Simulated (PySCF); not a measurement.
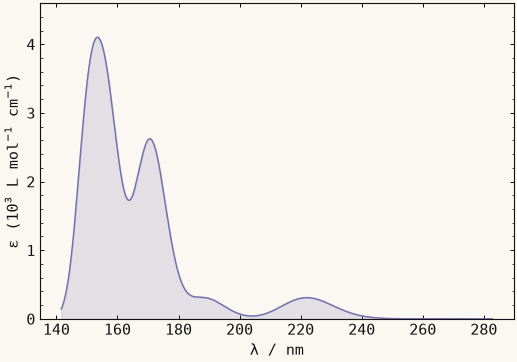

Computed absorption of C₂H₆B₂F₂O₂, SMILES BBOCOC(F)F. Vertical TDDFT excitations, PBE0/def2-SVPD with PySCF 2.14.0, at a GFN2-xTB geometry (no frequency check), gas phase. Only the first 8 singlet excitations are included; each is broadened by a Gaussian of 1/e half-width 0.30 eV.

Question: Which of the computed transitions is the brightest, and what character does the calculation give it?

Answer: S3 at 7.25 eV (171 nm), f = 0.046, mainly HOMO−1 → LUMO (77 %).

Question: Does any vertical transition fall in the visible?

Answer: No singlet lies below 3.1 eV (beyond 400 nm), so at this level no vertical transition falls in the visible.

Question: List the transitions behind the spectrum.

Answer:
```
state  E (eV)  λ (nm)      f          main character
   S1    5.58     222  0.006      HOMO → LUMO (98 %)
   S2    6.56     189  0.005    HOMO → LUMO+1 (83 %)
   S3    7.25     171  0.046    HOMO−1 → LUMO (77 %)
   S4    7.40     168  0.002    HOMO → LUMO+2 (80 %)
   S5    7.89     157  0.044  HOMO−1 → LUMO+1 (60 %)
   S6    8.07     154  0.003    HOMO → LUMO+3 (95 %)
   S7    8.13     152  0.016    HOMO → LUMO+4 (89 %)
   S8    8.26     150  0.039    HOMO−2 → LUMO (83 %)
```

Note: states above the negative HOMO energy depend on the basis; the tight-binding geometry is rougher than a DFT one and adds to the error; one conformer of a flexible molecule; core orbitals are frozen in the response.

Time and hardware: the TDDFT PBE0/def2-SVPD run behind this (14 atoms in its input) took 1.7 min (wall time) on one thread of Intel Xeon at 2.5 GHz, with a peak memory of 0.87 GiB. The host was shared, so the time is rough.
